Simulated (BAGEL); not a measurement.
# RI-MP2/def2-QZVPP (density fitting with qzvpp-jkfit, cc-pvqz-ri for correlation) run of BNH4 (SMILES BN)

Aim: the energy difference between two shapes of BNH4 at RI-MP2/def2-QZVPP (density fitting with qzvpp-jkfit, cc-pvqz-ri for correlation), from 2 runs. 

The calculation is run with BAGEL 1.2.2.

8 further runs of the same task are left out: 7 that didn't finish, 1 set aside as unsound or not needed.

## 1. The molecule

The species is BNH4 (6 atoms), meant as a singlet with charge 0. As SMILES, `BN`. The shape is that of a PBE0-D4/def2-TZVP optimisation.

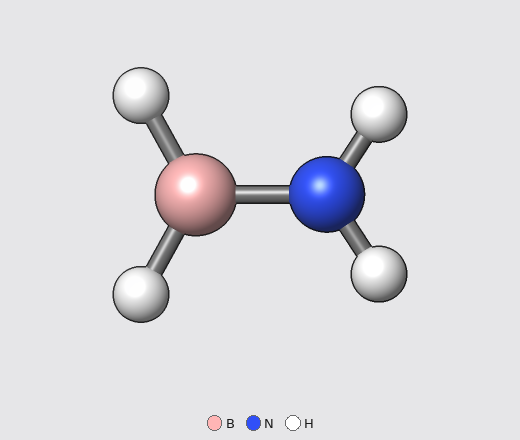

Viewed from a chosen angle; boron pink, nitrogen blue, hydrogen white.

## 2. Energy and forces at RI-MP2/def2-QZVPP (density fitting with qzvpp-jkfit, cc-pvqz-ri for correlation)

Input file input.json:

```json
{ "bagel": [

{
  "title": "molecule",
  "basis": "qzvpp",
  "df_basis": "qzvpp-jkfit",
  "angstrom": true,
  "geometry": [
    { "atom": "B", "xyz": [   -0.128200,   -0.679600,   -0.025600 ] },
    { "atom": "N", "xyz": [    0.146100,    0.677400,    0.010800 ] },
    { "atom": "H", "xyz": [    0.225800,   -1.368000,    0.887500 ] },
    { "atom": "H", "xyz": [   -0.712000,   -1.128700,   -0.969200 ] },
    { "atom": "H", "xyz": [   -0.121600,    1.313700,   -0.720800 ] },
    { "atom": "H", "xyz": [    0.632000,    1.121400,    0.771300 ] }
  ]
},
{
  "title": "force",
  "method": [
    { "title": "mp2", "ncore": 2, "aux_basis": "cc-pvqz-ri" }
  ]
}

]}
```

Command:

```bash
BAGEL_NUM_THREADS=1 BAGEL input.json > input.out
```

Log:

```text
* using 1 threads per process

  ===============================================================
  ===============================================================

  *** Geometry ***

  { "atom" : "B", "xyz" : [     -0.242263,     -1.284258,     -0.048377 ] },
  { "atom" : "N", "xyz" : [      0.276089,      1.280100,      0.020409 ] },
  { "atom" : "H", "xyz" : [      0.426700,     -2.585145,      1.677132 ] },
  { "atom" : "H", "xyz" : [     -1.345485,     -2.132934,     -1.831523 ] },
  { "atom" : "H", "xyz" : [     -0.229791,      2.482533,     -1.362115 ] },
  { "atom" : "H", "xyz" : [      1.194307,      2.119139,      1.457546 ] },

  Number of auxiliary basis functions:      224

  Since a DF basis is specified, we compute 2- and 3-index integrals:
    o Being stored without compression. Storage requirement is 0.098 GB

  Number of basis functions:      234
  Number of electrons      :       16

    * METHOD: MOLECULE                             0.22

  The gradients will be computed analytically.

  *** RHF ***

  === Nuclear Repulsion ===
    32.3160930479

      * DIIS with orbital gradients will be used.

  === RHF iteration (qzvpp) ===
      0        -81.35164023          0.01744209           0.05
      1        -81.47461957          0.01034501           0.06
      2        -81.53269268          0.00119072           0.06
      3        -81.53394875          0.00013555           0.06
      4        -81.53396654          0.00003616           0.06
      5        -81.53396784          0.00000789           0.06
      6        -81.53396793          0.00000171           0.06
      7        -81.53396794          0.00000041           0.06
      8        -81.53396794          0.00000011           0.06
      9        -81.53396794          0.00000007           0.06
     10        -81.53396794          0.00000001           0.06
    * SCF iteration converged.

    * Permanent dipole moment:
           (   -0.131528,    -0.651284,    -0.017441) a.u.

  === DF-MP2 calculation ===

    * freezing 2 orbitals
  Number of auxiliary basis functions:      484

  Since a DF basis is specified, we compute 2- and 3-index integrals:
    o Being stored without compression. Storage requirement is 0.212 GB

  Number of basis functions:      234
  Number of electrons      :       16

      MP2 correlation energy:   -0.3487202334

    * Permanent dipole moment: MP2 unrelaxed
           (   -0.134042,    -0.663706,    -0.017775) a.u.

  === Z-vector iteration ===

      0     0.00009141779036           0.03
      1     0.00003512063196           0.03
      2     0.00001048531489           0.03
      3     0.00000382486817           0.03
      4     0.00000075519271           0.03
      5     0.00000009757841           0.03
      6     0.00000001701580           0.03
      7     0.00000000260114           0.03

    * Permanent dipole moment: MP2 relaxed
           (   -0.146569,    -0.725648,    -0.019434) a.u.

  * Nuclear energy gradient

    o Atom   0
        x          0.0015870783
        y          0.0079364087
        z          0.0001994551
    o Atom   1
        x         -0.0013103354
        y         -0.0066879712
        z         -0.0001120387
    o Atom   2
        x          0.0009914198
        y         -0.0023659294
        z          0.0027056878
    o Atom   3
        x         -0.0017931367
        y         -0.0016538340
        z         -0.0028055608
    o Atom   4
        x         -0.0005419405
        y          0.0016113035
        z         -0.0015951661
    o Atom   5
        x          0.0010669146
        y          0.0011600224
        z          0.0016076227

    * METHOD: FORCE                                8.41

  ===============================================================
```

It took 9 s on 1 thread of Arm Neoverse V2, shared host; peak memory 0.7 GiB.

## 3. The distorted shape

Input file job.json:

```json
{ "bagel" : [

{
  "title" : "molecule",
  "basis" : "qzvpp",
  "df_basis" : "qzvpp-jkfit",
  "angstrom" : "true",
  "geometry" : [
    { "atom" : "B", "xyz" : [      -0.102974,      -0.625888,       0.064735 ] },
    { "atom" : "N", "xyz" : [       0.113389,       0.747376,      -0.090564 ] },
    { "atom" : "H", "xyz" : [       0.336467,      -1.442990,       1.039021 ] },
    { "atom" : "H", "xyz" : [      -0.789803,      -1.212663,      -0.759544 ] },
    { "atom" : "H", "xyz" : [      -0.155002,       1.171136,      -0.737959 ] },
    { "atom" : "H", "xyz" : [       0.493311,       1.146950,       0.714895 ] }
  ]
},

{
  "title" : "force",
  "method" : [
    { "title" : "mp2", "ncore" : 2, "aux_basis" : "cc-pvqz-ri" }
  ]
}

]}
```

Command:

```bash
BAGEL_NUM_THREADS=1 BAGEL job.json > job.out
```

Log:

```text
* using 1 threads per process

  ===============================================================
  ===============================================================

  *** Geometry ***

  { "atom" : "B", "xyz" : [     -0.194593,     -1.182757,      0.122331 ] },
  { "atom" : "N", "xyz" : [      0.214274,      1.412336,     -0.171141 ] },
  { "atom" : "H", "xyz" : [      0.635830,     -2.726856,      1.963465 ] },
  { "atom" : "H", "xyz" : [     -1.492511,     -2.291601,     -1.435330 ] },
  { "atom" : "H", "xyz" : [     -0.292911,      2.213126,     -1.394540 ] },
  { "atom" : "H", "xyz" : [      0.932223,      2.167421,      1.350956 ] },

  Number of auxiliary basis functions:      224

  Since a DF basis is specified, we compute 2- and 3-index integrals:
    o Being stored without compression. Storage requirement is 0.098 GB

  Number of basis functions:      234
  Number of electrons      :       16

    * METHOD: MOLECULE                             0.22

  The gradients will be computed analytically.

  *** RHF ***

  === Nuclear Repulsion ===
    32.8404787046

      * DIIS with orbital gradients will be used.

  === RHF iteration (qzvpp) ===
      0        -81.25092499          0.02042881           0.04
      1        -81.40574446          0.01197798           0.06
      2        -81.47513621          0.00118027           0.06
      3        -81.47640949          0.00014034           0.06
      4        -81.47642750          0.00003282           0.06
      5        -81.47642844          0.00000674           0.06
      6        -81.47642849          0.00000129           0.06
      7        -81.47642850          0.00000036           0.06
      8        -81.47642850          0.00000014           0.06
      9        -81.47642850          0.00000006           0.06
     10        -81.47642850          0.00000001           0.06
     11        -81.47642850          0.00000000           0.07
    * SCF iteration converged.

    * Permanent dipole moment:
           (   -0.057941,    -0.653985,    -0.015173) a.u.

  === DF-MP2 calculation ===

    * freezing 2 orbitals
  Number of auxiliary basis functions:      484

  Since a DF basis is specified, we compute 2- and 3-index integrals:
    o Being stored without compression. Storage requirement is 0.212 GB

  Number of basis functions:      234
  Number of electrons      :       16

      MP2 correlation energy:   -0.3449977465

    * Permanent dipole moment: MP2 unrelaxed
           (   -0.059968,    -0.667932,    -0.010651) a.u.

  === Z-vector iteration ===

      0     0.00008843374822           0.03
      1     0.00003132180673           0.03
      2     0.00000974634658           0.03
      3     0.00000370816810           0.03
      4     0.00000074266649           0.03
      5     0.00000010734759           0.03
      6     0.00000002270493           0.03
      7     0.00000000557275           0.03

    * Permanent dipole moment: MP2 relaxed
           (   -0.075554,    -0.716078,    -0.010578) a.u.

  * Nuclear energy gradient

    o Atom   0
        x          0.0042259577
        y          0.0437726192
        z         -0.0088551810
    o Atom   1
        x         -0.0942277767
        y          0.2032213463
        z         -0.2459419045
    o Atom   2
        x          0.0125326555
        y         -0.0416989460
        z          0.0303178349
    o Atom   3
        x         -0.0100285837
        y         -0.0084172492
        z         -0.0048833670
    o Atom   4
        x          0.1014679263
        y         -0.1693422744
        z          0.2400839356
    o Atom   5
        x         -0.0139701791
        y         -0.0275354958
        z         -0.0107213180

    * METHOD: FORCE                                8.46

  ===============================================================
```

It took 9 s on 1 thread of Arm Neoverse V2, shared host; peak memory 0.7 GiB.

## 4. Outcome

At RI-MP2/def2-QZVPP (density fitting with qzvpp-jkfit, cc-pvqz-ri for correlation), 2 core orbitals frozen:

| quantity | value |
| --- | --- |
| first shape: total energy | -81.88269 Eh |
| first shape: dipole moment (of the density that the program reports) | 1.88 D |
| first shape: correlation energy (2 core orbitals frozen) | -348.7 mEh |
| first shape: largest force on an atom | 0.416 eV/Å |
| distorted shape: total energy | -81.82143 Eh |
| distorted shape: dipole moment (of the density that the program reports) | 1.83 D |
| distorted shape: correlation energy (2 core orbitals frozen) | -345.0 mEh |
| distorted shape: largest force on an atom | 17.106 eV/Å |
| energy change with the atoms displaced | 1.667 eV |

In words: With the atoms displaced the energy rises by 1.67 eV (38 kcal/mol). The first shape isn't relaxed at this level, so the change isn't measured from a minimum. The largest force (first shape) is 0.42 eV/Å: the shape isn't a stationary point for this species at this level.
